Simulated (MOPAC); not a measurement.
# Cr2O6 ((CrO3)2): PM7 (COSMO dichloromethane)

What is the energy difference between two shapes of Cr2O6 ((CrO3)2) at PM7 (COSMO dichloromethane)? The job is set up through an ASE script.

The results are computed with MOPAC 23.2.5.

7 further runs of the same task are left out: 2 that didn't finish, 5 set aside as unsound or not needed.

### Step 1. The system as given

The species is Cr2O6 (8 atoms), meant as a singlet with charge 0. The shape comes from GFN2-xTB, which is rough for such elements, and wasn't checked as a minimum.

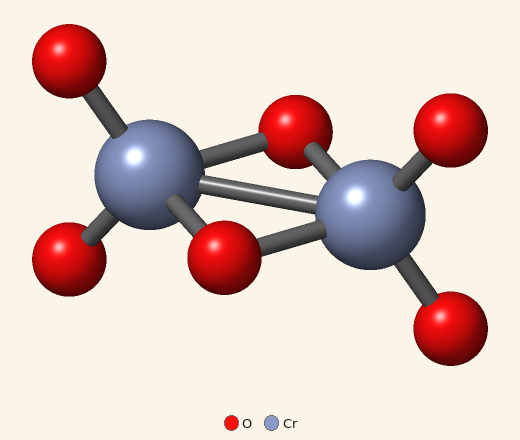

Viewed from a chosen angle; oxygen red, chromium light blue.

### Step 2. A single-point energy at PM7 (COSMO dichloromethane)

The input, mopac_ase.py:

```python
from ase.calculators.mopac import MOPAC
from ase import Atoms

mol = Atoms(
    ['O', 'Cr', 'O', 'O', 'Cr', 'O', 'O', 'O'],
    positions=[
        [2.039340, 0.835830, -1.089980],
        [0.619500, 0.226520, -1.026570],
        [0.099120, -0.047290, -2.456720],
        [0.483110, -1.127380, 0.041460],
        [-0.618640, -0.228610, 1.026580],
        [-0.098760, 0.048420, 2.456360],
        [-2.039930, -0.834620, 1.090940],
        [-0.483750, 1.127130, -0.042070],
    ],
)
calc = MOPAC(label="job", method="PM7", task="1SCF GRADIENTS EPS=8.93 PL AUX(PRECISION=9) THREADS=1")
mol.calc = calc
epot = mol.get_potential_energy()
print(f"heat of formation: {epot:.6f} eV")
print("forces (eV/A):")
for sym, f in zip(mol.get_chemical_symbols(), mol.get_forces()):
    print(f"{sym:2s} {f[0]:10.5f} {f[1]:10.5f} {f[2]:10.5f}")
print("dipole (e A):", mol.get_dipole_moment().round(4))
homo, lumo = calc.get_homo_lumo_levels()
print(f"HOMO {homo:.3f} eV, LUMO {lumo:.3f} eV, gap {lumo - homo:.3f} eV")
```

On the command line:

```sh
export ASE_MOPAC_COMMAND="mopac PREFIX.mop > /dev/null 2>&1"
python mopac_ase.py
```

Output:

```text
heat of formation: -5.416739 eV
forces (eV/A):
O     2.24268    0.96882    0.01492
Cr    9.72669    3.59441  -16.11794
O    -0.92093   -0.47011   -2.23432
O     1.11082   -2.59562    0.09601
Cr   -9.74744   -3.55505   16.11666
O     0.92166    0.48185    2.23313
O    -2.24293   -0.95628   -0.01486
O    -1.09055    2.53198   -0.09360
dipole (e A): [ 0.0017 -0.0048 -0.0008]
HOMO -12.754 eV, LUMO -3.060 eV, gap 9.694 eV
```

The calculator wrote job.mop:

```
PM7 1SCF GRADIENTS EPS=8.93 PL AUX(PRECISION=9) THREADS=1 DISP RELSCF=0.0001 
Title: ASE calculation

 O  2.03934 1 0.83583 1 -1.08998 1
 Cr 0.6195 1 0.22652 1 -1.02657 1
 O  0.09912 1 -0.04729 1 -2.45672 1
 O  0.48311 1 -1.12738 1 0.04146 1
 Cr -0.61864 1 -0.22861 1 1.02658 1
 O  -0.09876 1 0.04842 1 2.45636 1
 O  -2.03993 1 -0.83462 1 1.09094 1
 O  -0.48375 1 1.12713 1 -0.04207 1
```

Wall time 2.8 s (1 thread of Arm Neoverse N1, shared host).

### Step 3. The distorted shape, same level

The input, mol.xyz:

```xyz
8

O      2.039340     0.835830    -1.089980
Cr     0.687714     0.903662    -1.560736
O      0.099120    -0.047290    -2.456720
O      0.483110    -1.127380     0.041460
Cr    -0.618640    -0.228610     1.026580
O     -0.098760     0.048420     2.456360
O     -2.039930    -0.834620     1.090940
O     -0.483750     1.127130    -0.042070
```

The input, mopac_ase.py:

```python
from ase.calculators.mopac import MOPAC
from ase.io import read

atoms = read("mol.xyz")
mopac = MOPAC(label="job", method="PM7", task="1SCF GRADIENTS EPS=8.93 PL THREADS=1 AUX(PRECISION=6)", charge=0)
atoms.calc = mopac
epot = atoms.get_potential_energy()
print("E =", round(epot, 6), "eV")
homo, lumo = mopac.get_homo_lumo_levels()
print(f"HOMO {homo:.3f} eV, LUMO {lumo:.3f} eV, gap {lumo - homo:.3f} eV")
```

On the command line:

```sh
export ASE_MOPAC_COMMAND="mopac PREFIX.mop > /dev/null 2>&1"
python mopac_ase.py
```

Output:

```text
E = -5.836966 eV
HOMO -11.694 eV, LUMO -3.736 eV, gap 7.957 eV
```

The calculator wrote job.mop:

```
PM7 1SCF GRADIENTS EPS=8.93 PL THREADS=1 AUX(PRECISION=6) DISP RELSCF=0.0001 
Title: ASE calculation

 O  2.03934 1 0.83583 1 -1.08998 1
 Cr 0.687714 1 0.903662 1 -1.560736 1
 O  0.09912 1 -0.04729 1 -2.45672 1
 O  0.48311 1 -1.12738 1 0.04146 1
 Cr -0.61864 1 -0.22861 1 1.02658 1
 O  -0.09876 1 0.04842 1 2.45636 1
 O  -2.03993 1 -0.83462 1 1.09094 1
 O  -0.48375 1 1.12713 1 -0.04207 1
```

It took 3.9 s on 1 thread of Arm Neoverse N1, shared host.

### Step 4. Outcome

At PM7 (COSMO dichloromethane):

| quantity | value |
| --- | --- |
| first shape: total energy | -84.77351 Eh |
| first shape: dipole moment | 0.02 D |
| first shape: HOMO energy | -12.75 eV |
| first shape: LUMO energy | -3.06 eV |
| first shape: HOMO–LUMO gap | 9.69 eV |
| first shape: dispersion energy | -1.35 kJ/mol |
| first shape: heat of formation at this unrelaxed shape | -124.9 kcal/mol |
| first shape: largest force on an atom | 19.168 eV/Å |
| distorted shape: total energy | -84.78895 Eh |
| distorted shape: dipole moment | 12.02 D |
| distorted shape: HOMO energy | -11.69 eV |
| distorted shape: LUMO energy | -3.74 eV |
| distorted shape: HOMO–LUMO gap | 7.96 eV |
| distorted shape: dispersion energy | -1.35 kJ/mol |
| distorted shape: heat of formation at this unrelaxed shape | -134.6 kcal/mol |
| distorted shape: largest force on an atom | 13.115 eV/Å |
| energy change with the atoms displaced | -0.420 eV |

With the atoms displaced the energy falls by 0.42 eV (40.5 kJ/mol). The first shape isn't relaxed at this level, so the change isn't measured from a minimum. The largest force (first shape) is 19.17 eV/Å: too large for a shape near rest, so the state or the gradient is in doubt.
